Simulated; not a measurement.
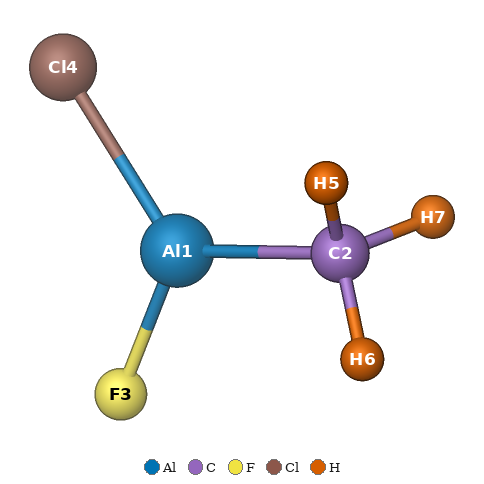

Atoms carry their numbers in the input. Computed geometry: PBE0-D4/def2-TZVP optimisation.

Which atoms are bonded, and how long are the bonds?

| bond | length (Å) |
| --- | --- |
| Al1–C2 | 1.927 |
| Al1–F3 | 1.645 |
| Al1–Cl4 | 2.088 |
| C2–H5 | 1.092 |
| C2–H6 | 1.092 |
| C2–H7 | 1.094 |

Time and hardware: a run of the PBE0-D4/def2-TZVP relaxation behind this (7 atoms in its input) needed 7.5 s of wall time on 8 threads of Arm Neoverse V2. The host was shared, and the program was a development build.
